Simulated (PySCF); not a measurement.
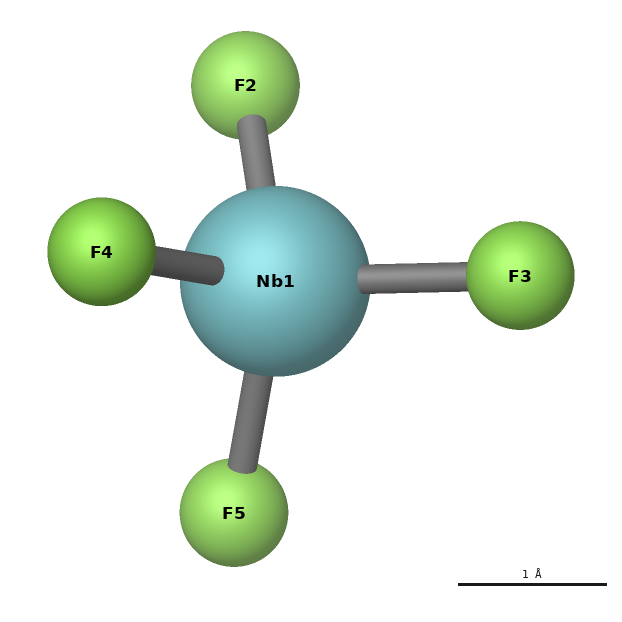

The view is orthographic, and the bar gives the scale. Charge +1, singlet. The geometry was computed by an optimisation with PBE0/def2-SVP with core potentials.

Write Cartesian coordinates in Å in the frame of the picture: x to the right, y up, z towards the viewer, origin at the mean of the atomic positions.

```xyz
5
NbF4
Nb   0.00   0.00   0.00
F   -0.20   1.33  -1.18
F    1.66   0.04   0.66
F   -1.18   0.20   1.33
F   -0.28  -1.57  -0.81
```

The search tried a few shapes and spins; others may lie lower.

Time and hardware: the run behind this (5 atoms in its input) took 17 s (wall time) on 4 threads (processor not recorded).
